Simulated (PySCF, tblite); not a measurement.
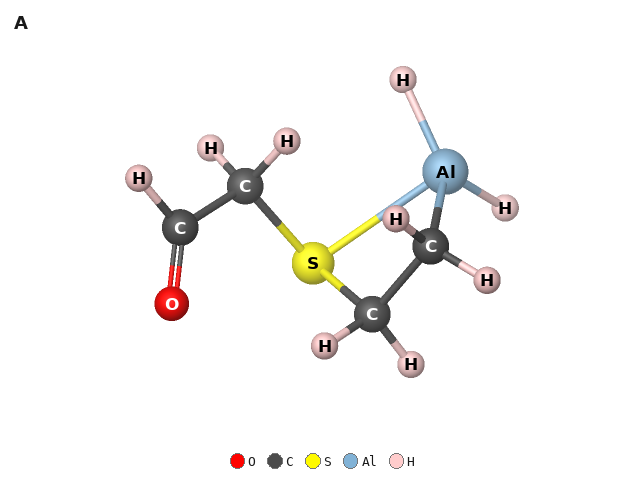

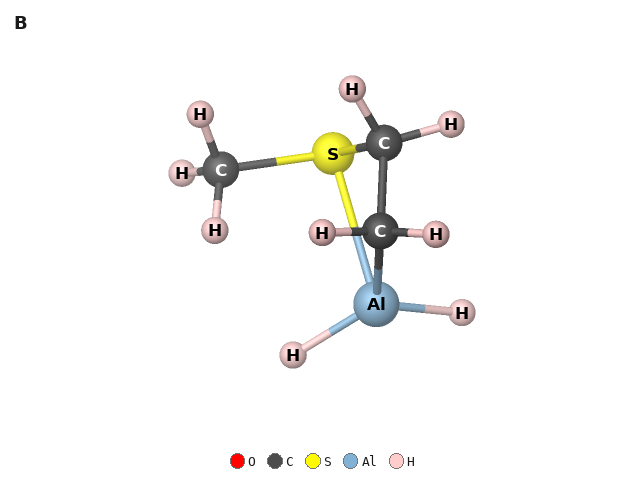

Two related species, optimised with GFN2-xTB; properties computed with PySCF 2.14.0. Both: charge 0, singlet.

What are A and B?

A is C4H9AlOS, B is C3H9AlS.

Compare them. With PBE0/pcSseg-1: dipole moment (D), HOMO–LUMO gap (eV), HOMO energy (Kohn–Sham orbital) (eV), shielding of Al (ppm), Hirshfeld charge of Al (e), IAO charge of Al (e). With PBE0/def2-SVPD: lowest vertical singlet excitation (eV), mean static polarisability (bohr³). With GFN2-xTB: mean Al–C length (Å), mean Al–H length (Å), mean Al–S length (Å).

```json
{"quantity": "dipole moment (D)", "A": "2.15", "B": "2.95"}
{"quantity": "HOMO–LUMO gap (eV)", "A": "6.07", "B": "7.26"}
{"quantity": "HOMO energy (Kohn–Sham orbital) (eV)", "A": "−7.38", "B": "−7.30"}
{"quantity": "shielding of Al (ppm)", "A": "384.2", "B": "379.3"}
{"quantity": "Hirshfeld charge of Al (e)", "A": "0.35", "B": "0.35"}
{"quantity": "IAO charge of Al (e)", "A": "0.57", "B": "0.57"}
{"quantity": "lowest vertical singlet excitation (eV)", "A": "4.32", "B": "5.82"}
{"quantity": "mean static polarisability (bohr³)", "A": "97.6", "B": "84.6"}
{"quantity": "mean Al–C length (Å)", "A": "2.025", "B": "2.029"}
{"quantity": "mean Al–H length (Å)", "A": "1.556", "B": "1.555"}
{"quantity": "mean Al–S length (Å)", "A": "2.501", "B": "2.501"}
```

Each is one conformer, and GFN2-xTB frequency runs at these geometries show minima.

The geometry is semi-empirical. Around Al such bond lengths and angles can be off by a tenth of an ångström or more and by several degrees, and values that hang on the shape move with them.

Wall times with 14 to 16 atoms in the input: PBE0/pcSseg-1 NMR shielding in PySCF (2 runs), 29 to 61 s each; TDDFT PBE0/def2-SVPD in PySCF (2 runs), 51 to 78 s each. They ran on one thread of Arm Neoverse N1. Each time covers all that its run computed. The hosts were shared with other jobs.
